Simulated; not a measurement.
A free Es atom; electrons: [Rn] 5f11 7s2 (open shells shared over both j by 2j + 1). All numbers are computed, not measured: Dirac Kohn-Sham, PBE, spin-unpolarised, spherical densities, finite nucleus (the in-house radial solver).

```
Z 99
configuration [Rn] 5f11 7s2 6d0 7p0
relativity Dirac
functional pbe,pbe
spin unpolarised
j_filling average
nucleus finite rms 5.8505 fm
c 137.035999084
```

Wanted: the large and small radial components of the 5f5/2 spinor.

The spinor has κ = 3: the large component has l = 3 and 1 radial node (r = 0.374 bohr), the small one has l = 2. The small component carries 0.049 % of the norm; ⟨r⟩ = 1.14 bohr and the eigenvalue is −5.43 eV.

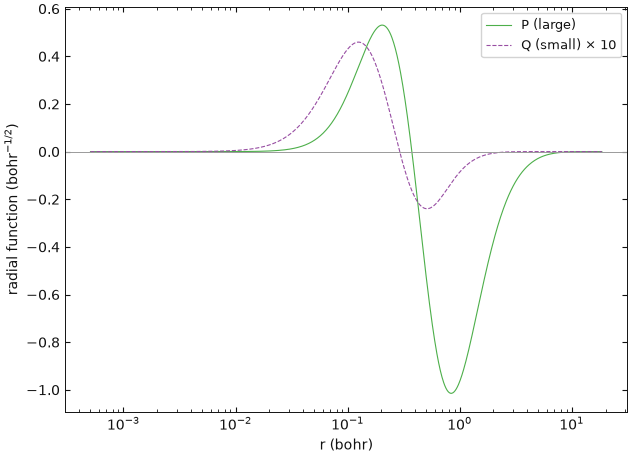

Cost: the run behind this took 0.25 s on one thread (processor not recorded).
